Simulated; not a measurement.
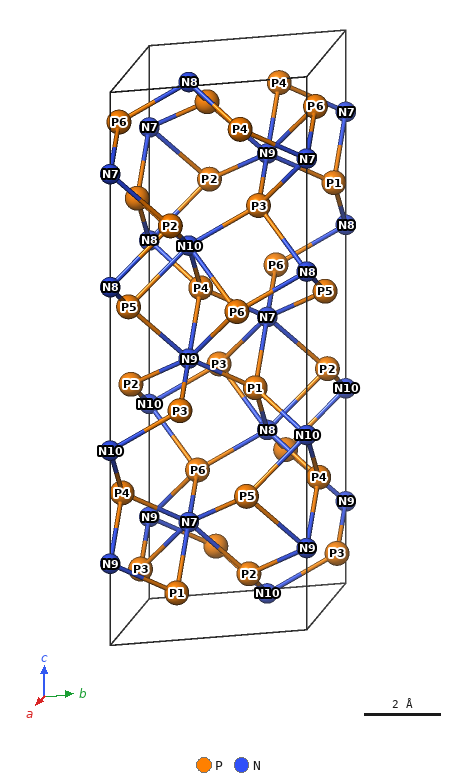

**Figure 1.** The input geometry (ball-and-stick view of the cell 3 times as large as that of the calculation, set on its symmetry axes, seen slightly off an axis; atoms are numbered from 1 in the order of the input). Near neighbours in the crystal (not all of them lie inside the picture): P has 4 N at 2.16 to 2.29 Å; N has 6 P at 2.16 to 2.29 Å.

**P3N2: single-point calculation**

- system: P3N2 (10 atoms in the cell)
- method: DFT PBE, scalar-relativistic, plane waves, PAW, spin-polarised

The structure was made by swapping elements on the sites of another compound; it need not be a known phase. It belongs to a series of runs on one base structure; here: anti-corundum type (R-3c, No. 167). Figures and captions count atoms from 1; the log counts them from 0 in places.

Input file
```yaml
crystal:
  lattice:
    - [2.7697445294, 1.5991127496, 5.0413509778]
    - [-2.7697445294, 1.5991127496, 5.0413509778]
    - [0.0, -3.1982254994, 5.0413509778]
  atoms:
    - { symbol: P, position: [0.05625, 0.44375, 0.75] }
    - { symbol: P, position: [0.75, 0.05625, 0.44375] }
    - { symbol: P, position: [0.44375, 0.75, 0.05625] }
    - { symbol: P, position: [0.94375, 0.55625, 0.25] }
    - { symbol: P, position: [0.25, 0.94375, 0.55625] }
    - { symbol: P, position: [0.55625, 0.25, 0.94375] }
    - { symbol: "N", position: [0.85218, 0.85218, 0.85218], spin: 1.0 }
    - { symbol: "N", position: [0.64782, 0.64782, 0.64782], spin: 1.0 }
    - { symbol: "N", position: [0.14782, 0.14782, 0.14782], spin: 1.0 }
    - { symbol: "N", position: [0.35218, 0.35218, 0.35218], spin: 1.0 }
basis:
  ecutwfc: 420
kpoints:
  mp_grid: { grid: [6, 6, 6] }
hamiltonian:
  xc: pbe
scf:
  occupations: { method: gaussian, width: 0.1 }
  lower_state_search: "off"
output:
  forces: true
  stress: true
  eigenvalues: true
  populations: true
magnetization:
  spin_polarized: true
```

Command:
```bash
dft run input.yaml --threads 1 --pin off --max-ram 2560MiB --backend cpu --events-out ev --progress --plain --runs-dir out
```

What the program printed
```
Engine: dft, x86_64-unknown-linux-gnu
Pseudopotentials: kind: paw
Pseudopotential: P, paw, valence charge 5, recommended cutoff 420 eV (normal), P.paw
Pseudopotential: N, paw, valence charge 5, recommended cutoff 420 eV (normal), N.paw
Functional definition: PBE
  parameter kappa = 0.804
  parameter beta = 0.06672455060314922
  exchange = pbe_x(kappa = kappa, mu = beta*pi^2/3)
  correlation = pbe_c(beta = beta)
Crystal: 10 atoms, lattice volume = 133.973 Å³
Basis set: ecut = 420 eV, 2615 PW (Γ), exchange–correlation on 80×80×80 points (8 copies of the dense FFT grid, shifted against one another)
Bands: 37, of which v1, the nominal top of the filled ones, is band 25 counted from 1 (24 counted from 0)
Symmetry: 12 space group operations
Space group: R-3c (ITA 167), of the structure as read, at distance tolerance 5.1e-5 Å
Magnetic group: BNS 167.103 (UNI 1333), of the structure as read, at distance tolerance 5.1e-5 Å
k-points: 32 of 216
Non-local potential: P, projectors of the file, l = 0: 2, l = 1: 2, l = 2: 2
Non-local potential: N, projectors of the file, l = 0: 2, l = 1: 2, l = 2: 1
PAW form: soft (Blöchl's): semilocal exchange-correlation on the pseudo side does not see the compensation charge
PAW one-centre angular grid: P, 110 points (default); XC on 64 Gauss nodes
PAW one-centre angular grid: N, 110 points (default); XC on 64 Gauss nodes
Initial density: superposition of atomic densities (chi_scale 0.1, normalization cell, long waves kept (reshape's long-wave potential 0.01 eV rms))
Starting moments: Σ|m| = 4 μB on 4 of 10 sites
Initial wavefunctions: pseudopotential atomic-orbital guess
Functional: x = pbe(κ = 0.804, μ = 0.2195149727645171), c = pbe(β = 0.06672455060314922)
SCF iter   1: F=—  HF=-6055.458137 eV  |F-HF|=—  |Δ(HF+E_count)|=         —  Δρ=5.53e-2 (↑1.74e-2 ↓5.53e-2)  dr2=7.68e0  dr2_m=8.09e-1  M=1.189 μB ∫|m|=1.563 μB  β_m=0.30  ethr=3.10e-3  ⟨swp⟩=9.0  Hψ=12078  notcnv=0
preconditioner: auto → Kerker (q_TF=auto, 2.315 Å⁻¹)  [metal: Δε(μ)=0.026 eV  Ē_g=9.569 eV  σ=0.100 eV  W_gap=0.15  n_scr=26 (ndim 8)  ℏωp=22.7 eV  f_vac=0.000  D(μ)=4.54/eV (n_scr^D=32)]
spin=Collinear: Kerker preconditioning applied to the charge; magnetization (m = ρ↑ − ρ↓) channel mixes plain (no charge-response kernel on spin).
SCF iter   2: F=—  HF=-6054.523900 eV  |F-HF|=—  |Δ(HF+E_count)|=   9.34e-1  Δρ=2.73e-2 (↑1.85e-2 ↓2.73e-2)  dr2=7.87e-1  dr2_m=5.16e-1  M=0.990 μB ∫|m|=1.309 μB  β_m=0.30  ethr=3.10e-3  ⟨swp⟩=2.4  Hψ=4507  notcnv=0  defer=306
SCF iter   3: F=—  HF=-6054.591028 eV  |F-HF|=—  |Δ(HF+E_count)|=   6.71e-2  Δρ=2.00e-2 (↑2.00e-2 ↓1.71e-2)  dr2=1.64e-1  dr2_m=3.60e-1  M=0.772 μB ∫|m|=1.082 μB  β_m=0.30  ethr=1.57e-3  ⟨swp⟩=1.7  Hψ=2791  notcnv=0  defer=306
SCF iter   4: F=—  HF=-6054.674521 eV  |F-HF|=—  |Δ(HF+E_count)|=   8.35e-2  Δρ=1.42e-2 (↑1.34e-2 ↓1.42e-2)  dr2=3.42e-3  dr2_m=2.33e-1  M=0.628 μB ∫|m|=0.917 μB  β_m=0.30  ethr=3.27e-4  ⟨swp⟩=2.9  Hψ=3987  notcnv=0  defer=306
SCF iter   5: F=—  HF=-6054.744759 eV  |F-HF|=—  |Δ(HF+E_count)|=   7.02e-2  Δρ=1.14e-2 (↑1.14e-2 ↓1.14e-2)  dr2=1.40e-3  dr2_m=1.59e-1  M=0.513 μB ∫|m|=0.778 μB  β_m=0.30  ethr=6.83e-6  ⟨swp⟩=2.1  Hψ=3658  notcnv=0  defer=306
SCF iter   6: F=—  HF=-6054.791646 eV  |F-HF|=—  |Δ(HF+E_count)|=   4.69e-2  Δρ=9.52e-3 (↑9.27e-3 ↓9.52e-3)  dr2=1.47e-4  dr2_m=1.08e-1  M=0.422 μB ∫|m|=0.661 μB  β_m=0.30  ethr=2.80e-6  ⟨swp⟩=2.0  Hψ=3859  notcnv=0  defer=303
SCF iter   7: F=—  HF=-6054.822647 eV  |F-HF|=—  |Δ(HF+E_count)|=   3.10e-2  Δρ=7.84e-3 (↑7.84e-3 ↓7.76e-3)  dr2=2.71e-5  dr2_m=7.47e-2  M=0.346 μB ∫|m|=0.561 μB  β_m=0.30  ethr=2.94e-7  ⟨swp⟩=3.2  Hψ=4714  notcnv=0  defer=301
SCF iter   8: F=—  HF=-6054.843676 eV  |F-HF|=—  |Δ(HF+E_count)|=   2.10e-2  Δρ=6.52e-3 (↑6.45e-3 ↓6.52e-3)  dr2=9.89e-6  dr2_m=5.16e-2  M=0.284 μB ∫|m|=0.476 μB  β_m=0.30  ethr=5.42e-8  ⟨swp⟩=3.1  Hψ=5320  notcnv=0  defer=301
Mixer restart at iter 8: flushing history
spin-set hold released at iteration 8 (site moments contracting): the magnetisation degrees of freedom join the quasi-Newton model from the next iteration; the mixer history was flushed
SCF iter   9: F=—  HF=-6054.858032 eV  |F-HF|=—  |Δ(HF+E_count)|=   1.44e-2  Δρ=5.41e-3 (↑5.41e-3 ↓5.40e-3)  dr2=2.05e-6  dr2_m=3.59e-2  M=0.233 μB ∫|m|=0.404 μB  β_m=0.43  ethr=1.98e-8  ⟨swp⟩=3.2  Hψ=5287  notcnv=0  defer=301
SCF iter  10: F=—  HF=-6054.886655 eV  |F-HF|=—  |Δ(HF+E_count)|=   2.86e-2  Δρ=1.96e-3 (↑1.75e-3 ↓1.96e-3)  dr2=7.76e-5  dr2_m=4.23e-3  M=0.072 μB ∫|m|=0.154 μB  β_m=0.69  ethr=4.10e-9  ⟨swp⟩=5.3  Hψ=8040  notcnv=0  defer=301
SCF iter  11: F=—  HF=-6054.890568 eV  |F-HF|=—  |Δ(HF+E_count)|=   3.91e-3  Δρ=2.38e-4 (↑2.38e-4 ↓1.65e-4)  dr2=1.01e-4  dr2_m=3.12e-5  M=-0.006 μB ∫|m|=0.016 μB  β_m=0.69  ethr=4.10e-9  ⟨swp⟩=4.8  Hψ=7549  notcnv=0  defer=303
SCF iter  12: F=—  HF=-6054.890603 eV  |F-HF|=—  |Δ(HF+E_count)|=   3.46e-5  Δρ=1.22e-4 (↑9.06e-5 ↓1.22e-4)  dr2=1.49e-5  dr2_m=1.11e-5  M=-0.004 μB ∫|m|=0.010 μB  β_m=0.80  ethr=4.10e-9  ⟨swp⟩=3.4  Hψ=5173  notcnv=0  defer=297
SCF iter  13: F=—  HF=-6054.890622 eV  |F-HF|=—  |Δ(HF+E_count)|=   1.92e-5  Δρ=4.55e-5 (↑3.54e-5 ↓4.55e-5)  dr2=1.20e-6  dr2_m=1.79e-6  M=-0.002 μB ∫|m|=0.004 μB  β_m=0.90  ethr=4.10e-9  ⟨swp⟩=2.5  Hψ=4308  notcnv=0  defer=297
iter 14 did not close the SCF: its close was put off for a magnetic moment that had not settled (scf_convergence_deferred on its scf_iter line)
SCF iter  14: F=-6054.890626 eV  HF=-6054.890626 eV  |F-HF|=8.91e-8  |Δ(HF+E_count)|=   4.22e-6  Δρ=1.01e-5 (↑7.51e-6 ↓1.01e-5)  dr2=6.45e-8  dr2_m=8.41e-8  M=-0.000 μB ∫|m|=0.001 μB  β_m=0.95  ethr=2.00e-10  ⟨swp⟩=10.4  Hψ=14004  notcnv=0
iter 15 did not close the SCF: its close was put off for a magnetic moment that had not settled (scf_convergence_deferred on its scf_iter line)
SCF iter  15: F=-6054.890626 eV  HF=-6054.890626 eV  |F-HF|=1.36e-9  |Δ(HF+E_count)|=   2.08e-7  Δρ=1.27e-6 (↑9.74e-7 ↓1.27e-6)  dr2=1.16e-9  dr2_m=1.35e-9  M=-0.000 μB ∫|m|=0.000 μB  β_m=0.98  ethr=1.29e-10  ⟨swp⟩=2.6  Hψ=7919  notcnv=0
SCF iter  16: F=-6054.890626 eV  HF=-6054.890626 eV  |F-HF|=3.46e-11  |Δ(HF+E_count)|=   3.69e-9  Δρ=1.34e-7 (↑1.34e-7 ↓1.34e-7)  dr2=1.29e-12  dr2_m=2.16e-11  M=-0.000 μB ∫|m|=0.000 μB  ethr=2.32e-12  ⟨swp⟩=1.0  Hψ=6338  notcnv=0
WARN: the starting moments were not kept: the SCF closed with an absolute magnetisation of 1.9e-5 μB, where they sum to 4 μB in size (4 sites). That is at most 0.1 of that sum. Measured as dr2_m measures the in/out step, that magnetisation stands 1.2e-11 eV from none, at or under the dr2_threshold of 1.0e-7 eV: it is no larger than a step whose dr2_m would equal this threshold. The system may hold no moment; this SCF shows only that its start led to no more than that. To try another start: raise the starting moments (crystal.atoms[].spin, magnetization.per_species, magnetization.initial_magnetization, or on a non-collinear deck that types none of these the spinor_matrix: blocks that start its atoms; where the total moment is fixed, keep their sum and leave initial_magnetization as it is; typed ones take the place of any that the run laid by itself, positive ones on a crystal's lanthanoids without a Hubbard term where scf.initial_density.shell_occupations: [] is typed) or, if the notice of its spin-set hold's release reads "site moments contracting" or "site moments show no strong build", lengthen the hold (scf.mixing.spin_hold: { on: { confirm: 4 } }). Each may lead to a state that holds a moment. A second SCF, from the converged charge density, with the starting moments and any scf.initial_density.shell_occupations laid on it anew, would have followed, and was not run: the deck does not ask for one (magnetization.retry_lost_moments is false, the default). To let it run, set magnetization.retry_lost_moments: true and run the deck again, where that key's refused combinations let it; where memory then withholds it, that run's warning says so.
SCF 1 converged in 16 iterations: F = -6054.890626 eV  dr2 = 1.29e-12
  greatest PAW one-centre occupation: 0.859 electrons in one spin orbital (limit 2), on the P atom at site 5 (counted from 0), in its partial waves of l = 0
```

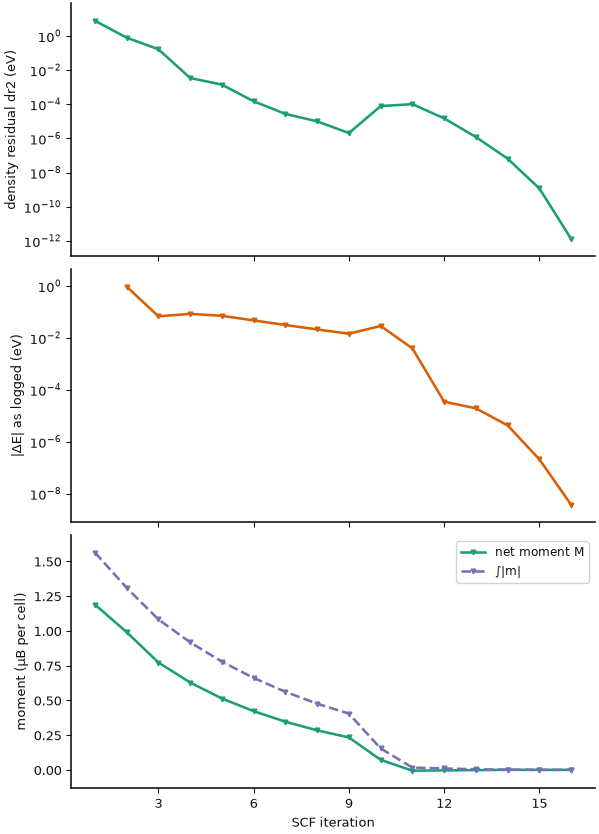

**Figure 2.** Convergence of the self-consistent field: density residual dr2, size of the energy change and magnetic moment against the SCF iteration. The residual comes down, with one marked jump up, by a factor of about 40, at step 10. The net moment goes from 1.2 to 0.0 μB per cell, and ∫|m| falls to zero.

```
SCF converged after 16 iterations
Magnetization: -0.0000 μB (25.0000 up, 25.0000 down)
Absolute magnetization: 0.0000 μB (∫|ρ↑−ρ↓|, with the PAW one-centre terms)
Spin contamination: 0.0000 ħ² per cell (⟨S²⟩ above its minimum at these occupations)
Per-site moments (μB) at R_I (Å): [(-1.2975190660644912e-6, 0.8904930719969016), (-1.2975190660972063e-6, 0.8904930719969014), (-1.297519066100777e-6, 0.8904930719969016), (-1.2975190660909391e-6, 0.8904930719969012), (-1.2975190660826183e-6, 0.8904930719969011), (-1.2975190661147492e-6, 0.8904930719969011), (8.660237803807902e-8, 0.8904930719969011), (8.660237805355043e-8, 0.8904930719969016), (8.660237804096546e-8, 0.8904930719969014), (8.660237807090748e-8, 0.8904930719969016)]
Free energy (F): -6054.890626 eV
Harris-Foulkes:  -6054.890626 eV  (|F-HF|=3.46e-11)
Internal energy: -6054.861529 eV  (E = F + TS)
E sigma→0 (E₀):  -6054.876078 eV
Entropy (-TS):   -0.029097 eV (-2.910 meV/atom)
Fermi energy:    8.771875 eV
--- Per-component energies (eV) ---
  E_band       = 83.001530
  E_kinetic    = 895.967633
  E_local      = -1065.147475  (includes V_loc(G=0)·N_el)
  E_nonlocal   = 388.400198
  E_hartree    = 314.361649
  E_xc         = -594.100989
  E_vxc        = -650.939732  (∫ρ·V_xc dr)
  E_paw        = -3917.861531  (= ΣΔE_a)
  E_vpaw       = -114.002731  (= ΣTr[D̂ρ^β])
  E_aug_tail   = 0.000344  (compensation charges beyond the density's cutoff)
  E_ewald      = -2076.481357
  E_smearing   = -0.029097  (= −TS)
  E_closure    = 0.000000  (closes the sum)
  Σ components = -6054.890626   (vs F -6054.890626, Δ=0.00e0)
--- Forces (eV/Å), atoms counted from 1 ---
  atom   1  P      0.34703043    -0.00000000     0.00000000
  atom   2  P     -0.17351521     0.30053717     0.00000000
  atom   3  P     -0.17351521    -0.30053717    -0.00000000
  atom   4  P     -0.34703043     0.00000000     0.00000000
  atom   5  P      0.17351521    -0.30053717    -0.00000000
  atom   6  P      0.17351521     0.30053717     0.00000000
  atom   7  N      0.00000000     0.00000000    -0.28756393
  atom   8  N     -0.00000000    -0.00000000     0.28756393
  atom   9  N      0.00000000    -0.00000000     0.28756393
  atom  10  N      0.00000000     0.00000000    -0.28756393
  max |Σ_I F_I| component: 2.26e-17 eV/Å
--- Stress (GPa, compression-positive) ---
       -7.429178       0.000000       0.000000
       -0.000000      -7.429178      -0.000000
        0.000000      -0.000000      -7.384516
  P = ⅓ Tr σ = -7.4143 GPa (-74.143 kbar)
--- Band table (eV; the first three rows and the last of 64) ---
  k-point 0 ↑: bands = ["-9.0124", "-6.7385", "-6.5083", "-5.9087", "-2.6712", "-2.0525", "-2.0525", "-0.9591", "-0.9591", "1.1062", "1.1062", "1.6843", "1.8739", "2.8163", "3.0370", "3.0370", "4.7106", "5.0305", "5.0305", "8.0584", "8.0584", "8.3383", "8.8760", "9.2649", "9.2649", "9.6875", "9.6875", "10.2831", "10.2831", "10.3315", "10.4160", "10.4160", "11.3214", "11.3497", "12.4262", "13.0997", "13.0997"]
  k-point 1 ↑: bands = ["-8.8789", "-6.7885", "-6.6565", "-6.0371", "-2.6411", "-2.0305", "-1.9347", "-1.1256", "-1.0069", "1.0713", "1.4711", "1.4747", "1.7462", "3.0007", "3.6169", "3.8231", "4.5832", "4.9533", "5.1973", "7.1557", "7.6310", "7.9737", "8.3969", "8.7776", "9.0322", "9.6909", "9.7867", "10.2557", "10.3186", "10.5617", "10.7441", "10.9926", "11.0356", "11.9917", "12.3765", "12.5473", "12.8732"]
  k-point 2 ↑: bands = ["-8.4931", "-7.2462", "-6.7001", "-6.3138", "-2.2998", "-1.9961", "-1.7165", "-1.3954", "-1.2136", "-0.0163", "2.0890", "2.2151", "2.3632", "3.9496", "4.0853", "4.1343", "4.7141", "5.2150", "5.5574", "5.9126", "6.8440", "7.4989", "7.7814", "7.9847", "8.0582", "9.5387", "9.6291", "9.9008", "10.1582", "10.6022", "11.3256", "11.3528", "11.7818", "11.9649", "12.0719", "12.5463", "12.8709"]
  k-point 31 ↓: bands = ["-8.1104", "-8.1104", "-6.2673", "-6.2673", "-1.7575", "-1.7575", "-1.7575", "-1.7575", "-0.7454", "-0.7454", "2.7607", "2.7607", "2.7607", "2.7607", "3.4333", "3.4333", "5.7678", "5.7678", "5.7678", "5.7678", "6.2931", "6.2931", "7.7933", "7.7933", "8.5042", "8.5042", "8.5042", "8.5042", "11.6753", "11.6753", "11.6753", "11.6753", "12.1006", "12.1006", "12.7003", "12.7003", "12.7003"]
--- Löwdin populations: 10 sites ---
  site symbol       q [e]    m [muB]
     0      P      4.5178    -0.0000
     1      P      4.5178    -0.0000
     2      P      4.5178    -0.0000
     3      P      4.5178    -0.0000
     4      P      4.5178    -0.0000
     5      P      4.5178    -0.0000
     6      N      5.5787     0.0000
     7      N      5.5787     0.0000
     8      N      5.5787     0.0000
     9      N      5.5787     0.0000
  spilling = 0.011570 (of n_electrons = 50.000000)
```

File populations.tsv
```
# site	symbol	l	j	q_up	q_dn
# orbitals = lowdin
# n_electrons = 50.000000
# spilling = 0.011570
0	P	0_3S	-	0.920961	0.920961
0	P	1_3P	-	1.337933	1.337935
1	P	0_3S	-	0.920961	0.920961
1	P	1_3P	-	1.337933	1.337935
2	P	0_3S	-	0.920961	0.920961
2	P	1_3P	-	1.337933	1.337935
3	P	0_3S	-	0.920961	0.920961
3	P	1_3P	-	1.337933	1.337935
4	P	0_3S	-	0.920961	0.920961
4	P	1_3P	-	1.337933	1.337935
5	P	0_3S	-	0.920961	0.920961
5	P	1_3P	-	1.337933	1.337935
6	N	0_2S	-	0.902842	0.902842
6	N	1_2P	-	1.886505	1.886505
7	N	0_2S	-	0.902842	0.902842
7	N	1_2P	-	1.886505	1.886505
8	N	0_2S	-	0.902842	0.902842
8	N	1_2P	-	1.886505	1.886505
9	N	0_2S	-	0.902842	0.902842
9	N	1_2P	-	1.886505	1.886505
```

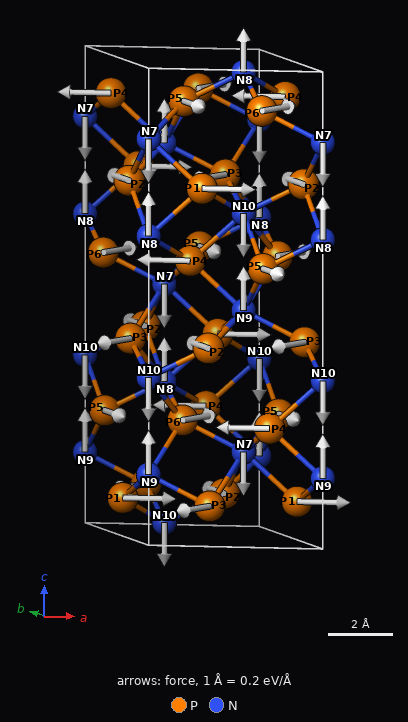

**Figure 3.** Forces on the atoms as white arrows (ball-and-stick view of the cell 3 times as large as that of the calculation, set on its symmetry axes, seen slightly off an axis; atoms are numbered from 1 in the order of the input). The largest act on all 6 P atoms (0.35 eV/Å); all 4 N atoms (0.29 eV/Å). The geometry is not a stationary point of this energy.

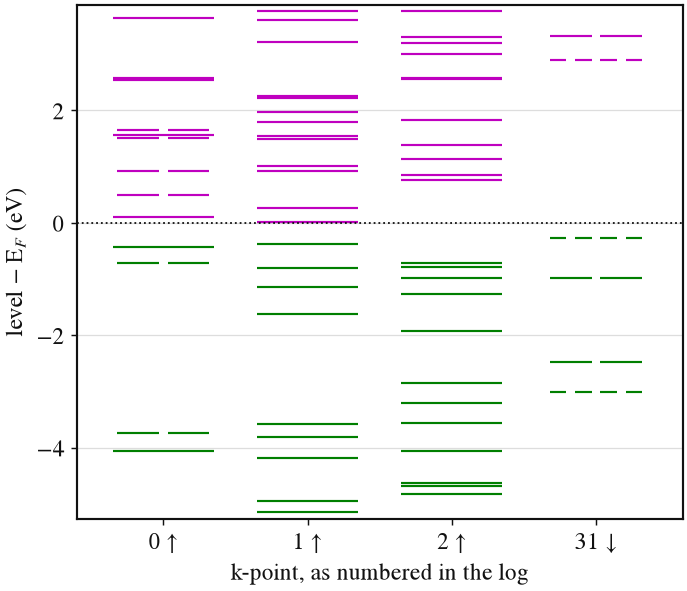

**Figure 4.** Kohn–Sham levels near the Fermi level (dotted) at the few k-points that the log prints; levels within 0.02 eV of each other stand side by side. The system is metallic on the full mesh.

Results in brief

```csv
quantity,value
outcome,converged
space group (tolerance 0.01 Å),R-3c (167)
electrons treated,50
free energy,−6054.8906 eV
Fermi energy,8.772 eV
gap on the k-point mesh,none (metallic)
net moment of the cell,0.00 μB
integrated absolute moment,0.00 μB
pressure,−7.41 GPa
largest force (length of the vector),0.347 eV/Å
hardware,"1 thread of Intel Xeon (Sapphire Rapids), 192 GiB of memory available, shared host"
wall time,31 s
peak memory,0.56 GiB
```

Notes

Warnings of the run: some starting moments were not kept. The cell is under a tension of 7.4 GPa at this level, so it is not at its equilibrium volume.
